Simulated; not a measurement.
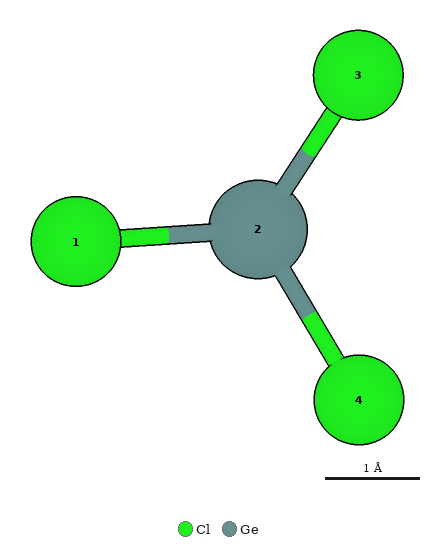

**Figure 1.** The structure as given in the input (ball-and-stick view, seen on its broad side; atoms are numbered from 1 in the order of the input). Sticks mark near contacts.

# Single-point calculation, with input and output: GeCl₃

System: GeCl₃, multiplicity 2.
Method: MP2/def2-SVP, UHF.

The geometry was optimised with wB97X-V/def2-SVP.

Input:
```yaml
crystal:
  periodic: [false, false, false]
  atoms:
    - {symbol: Cl, position_ang: [-1.189194, -0.010969, 1.719728]}
    - {symbol: Ge, position_ang: [0.110712, 0.100119, 0.007582]}
    - {symbol: Cl, position_ang: [1.131550, -1.785003, -0.187128]}
    - {symbol: Cl, position_ang: [-1.105568, 0.391654, -1.744382]}
basis:
  gaussian:
    orbitals: def2-SVP
correlation:
  method: mp2
  frozen_orbitals: {Cl: 5, Ge: 9}
magnetization:
  spin_polarized: true
  initial_magnetization: 1
```

Run on 1 thread of AMD EPYC (Zen 5), 32 GiB of memory available, shared host.

Launch command:
```bash
dft run molecule.yaml --threads 1 --pin off --max-ram 3480MiB --events-out events.jsonl --progress --plain --runs-dir runs
```

Output:
```
Functional definition: HF
  name "HF"
  exchange = exact_x
  correlation = 0
787 factors; integrals over basis functions are off by at most 4.9e-4 eV
mean field evaluation 1: about -93966.6263 eV, gradient 1.5e1 eV
mean field evaluation 2: about -93966.6485 eV, gradient 1.5e1 eV
mean field evaluation 4: about -93968.3221 eV, gradient 2.0e0 eV
mean field evaluation 8: about -93968.3967 eV, gradient 3.8e-3 eV
mean field -93968.39671373 eV, -3453.2748851626 hartree, gradient 2.1e-6 eV, S^2 0.758556; 0 other end points of the search recorded, 0 dependent functions left out
24 core orbitals not correlated: weight in the atoms' cores, before any rotation towards them, 1.000 or more for the frozen orbitals, at most 0.000 for the correlated occupied ones
reference -93968.39671373 eV, -3453.2748851626 hartree; 18, 17 occupied and 44, 45 virtual orbitals, 787 factors
second order -16.21634585 eV of doubles, -0.00000000 eV of singles
Total energy: -93984.61305958 eV, -3453.8708248808 hartree
```

Results in brief:

```csv
quantity,value
outcome,converged
total energy,−3453.870825 hartree
SCF energy,−3453.274885 hartree
MP2 energy,−3453.870825 hartree
correlation energy,−0.595940 hartree
basis functions,86
⟨S²⟩,0.759
SCF solution under orbital rotations,stable
wall time,0.82 s
peak memory,0.23 GiB
```
